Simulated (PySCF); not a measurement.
```xyz
4
charge 0, multiplicity 1
Ga   -1.1984   -0.3081   -0.3949
H    -0.5678    0.2164   -1.7320
H    -1.0993   -1.8290   -0.0248
H    -1.9280    0.6886    0.5718
```

What structure does this define?

The molecule is GaH₃. The point group is D3h. All atoms lie on one plane. Coordination: 1 Ga trigonal planar.

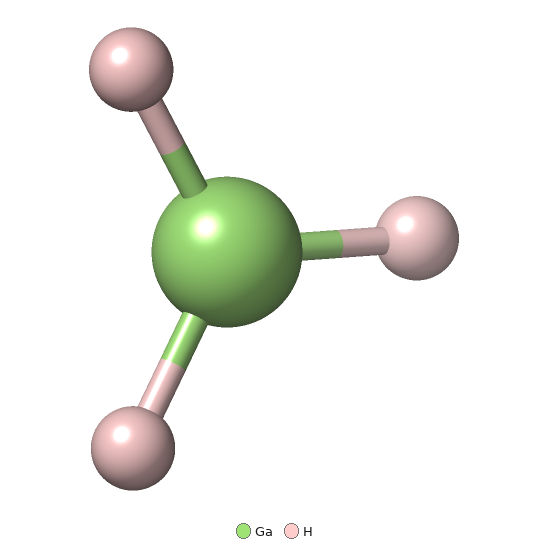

(Drawn from a calculation with PySCF.)

The PBE0-D4/def2-TZVPP run behind this (4 atoms in its input) needed 2.9 s on 4 threads of Intel Xeon at 2.5 GHz. The host was shared with other jobs, which can slow a run.
